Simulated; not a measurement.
The input:

```
crystal:
  lattice:
    - [0.0, 3.5483916746, 3.5483916746]
    - [3.5483916746, 0.0, 3.5483916746]
    - [3.5483916746, 3.5483916746, 0.0]
  atoms:
    - { symbol: Cm, position: [0.25, 0.25, 0.25], spin: 7.89 }
    - { symbol: Cm, position: [0.75, 0.75, 0.75], spin: 7.89 }
    - { symbol: Ge, position: [0.0, 0.0, 0.0] }
basis:
  ecutwfc: 420
  ecutrho_ratio: 4
kpoints:
  mp_grid: { grid: [8, 8, 8] }
hamiltonian:
  xc: pbe
  hubbard: { sites: [{ species: Cm, l: f, u_eff: 2.0 }] }
scf:
  occupations: { method: gaussian, width: 0.05 }
  lower_state_search: "off"
output:
  forces: true
  stress: true
  eigenvalues: true
  populations: true
  hubbard: { sites: [{ species: Cm, l: f }] }
  dos: { projected: true, de: 0.02 }
magnetization:
  spin_polarized: true
checkpoint:
  read: start.run
  write: ck
  compress: false
  write_wavefunctions: false
  write_every: 100000
```

Command:
```bash
dft run input.yaml --threads 2 --pin off --max-ram 3072MiB --backend cpu --events-out ev --progress --plain --runs-dir out
```

Predict the main features of the density of states.

It is a metal. The density of states at the Fermi level isn't well fixed here: it changes fast, and within 0.3 eV it runs from 1.2 to 2.7 per eV and cell. By projected weight, the states within 0.3 eV of the Fermi level are Cm 6d (80 %). The two spin channels differ: the cell has a net moment of 15.4 μB, with spin up in the majority. Over the range shown, the centre of the Cm 5f weight lies 1.7 eV below the Fermi level, and about 50 % of the shell is filled. The centres of the two spins are 6.0 eV apart (the exchange splitting).

The run may have settled in a state above the lowest, so this need not be the ground state. The structure was built from a prototype or by substitution, so it need not be a known phase. Spin-orbit coupling is left out, which matters for Cm.

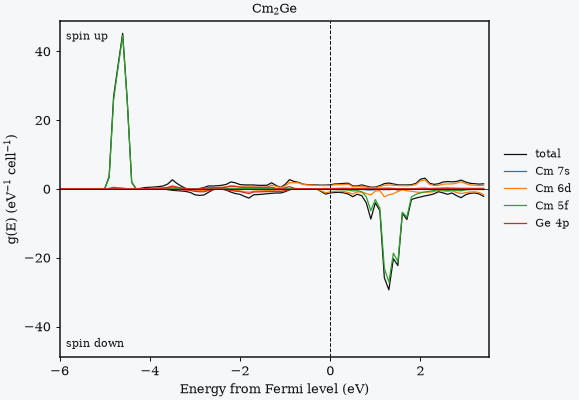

Density of states. Energies are counted from the Fermi level. The partial curves are projected on Löwdin-orthogonalised atomic shells. Spin-down states are drawn negative.

Run time: the PBE+U single point behind this (3 atoms in its input) took 9.7 s on 2 threads of Arm Neoverse V1, with a peak memory of 0.56 GiB. The host was shared, so the time is rough. The program was a development build.
